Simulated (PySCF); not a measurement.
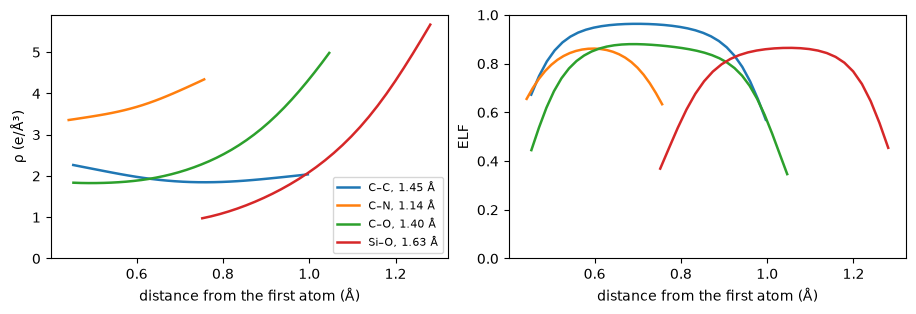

Figure. C5H9NOSi (SMILES N#CCO[SiH]1CCC1). Electron density and electron localisation function along straight lines between neighbouring atoms. The curves leave out the atomic cores.

Geometry: GFN2-xTB.

These are results of PBE0/pcSseg-1, SCF density, gas phase, non-relativistic in PySCF 2.14.0, not measurements.

The calculation's input:

```
{"job": {"kind": "nmr", "xc": "PBE0", "basis": "pcSseg-1"}, "charge": 0, "multiplicity": 1}
N      4.382070     0.704123     1.408397
C      3.561635     0.556039     0.628203
C      2.511755     0.366259    -0.353341
O      1.261079     0.459430     0.257875
Si    -0.202613     0.427977    -0.449700
C     -1.173097    -1.208934    -0.589223
C     -2.312199    -0.589169     0.245960
C     -1.587645     0.641156     0.824617
H      2.646068    -0.620583    -0.818321
H      2.618702     1.134122    -1.132352
H     -0.209348     1.258366    -1.657725
H     -1.491259    -1.570935    -1.563462
H     -0.711899    -2.043986    -0.063140
H     -3.130854    -0.276864    -0.400207
H     -2.714252    -1.259610     1.003842
H     -2.178265     1.551508     0.794276
H     -1.276877     0.483132     1.854389
```

Run with:

```sh
OMP_NUM_THREADS=1 python probes_run.py task.json out
```

### What can be read from the curves?

C–C (1.45 Å): ρ is about 1.9 e/Å³ halfway; the ELF peaks at about 0.95 between the atoms, as expected for localised, covalent bonding.
C–N (1.14 Å): ρ is about 3.6 e/Å³ halfway; the ELF peaks at about 0.85 between the atoms (a multiple bond).
C–O (1.40 Å): ρ at the midpoint is about 2.1 e/Å³, with its minimum of 1.8 e/Å³ about 0.5 Å from C; the ELF peaks at about 0.90 between the atoms (a shared but strongly polarised pair).
Si–O (1.63 Å): ρ is about 1.1 e/Å³ halfway; the ELF peaks at about 0.85 between the atoms; a polar covalent bond.

Timing: the PBE0/pcSseg-1 NMR shielding run behind this (17 atoms in its input) took 60 s of wall time on one thread of Arm Neoverse N1, with a peak memory of 0.83 GiB. The host was shared with other jobs, which can slow a run.
